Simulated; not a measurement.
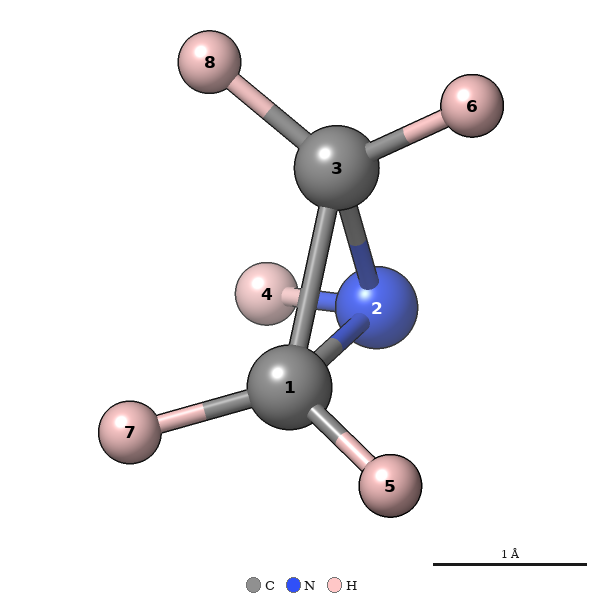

The picture comes from a calculation with the program.

Orthographic view. Depth is shown by fading: the farther an atom, the more it takes the colour of the background. Charge +1, doublet. Geometry: the geometry of the neutral molecule.

Write a Z-matrix (Å, degrees) in the order of the atom numbers, with these reference atoms: 2 to 1; 3 to 2, 1; 4 to 2, 1, 3; 5 to 1, 2, 4; 6 to 3, 2, 4; 7 to 1, 5, 2; 8 to 3, 6, 2.

```
C  
N    1   1.458
C    2   1.458   1    60.7
H    2   1.014   1   110.4   3  -102.6
H    1   1.084   2   114.9   4   146.1
H    3   1.084   2   114.9   4  -146.1
H    1   1.085   5   114.8   2   143.1
H    3   1.085   6   114.8   2  -143.1
```

Cost: the PBE-D4/def2-TZVPP run behind this (8 atoms in its input) took 2.2 s of wall time on 2 threads of AMD EPYC 7R13. The host was shared, so the time is rough. The program was a development build.
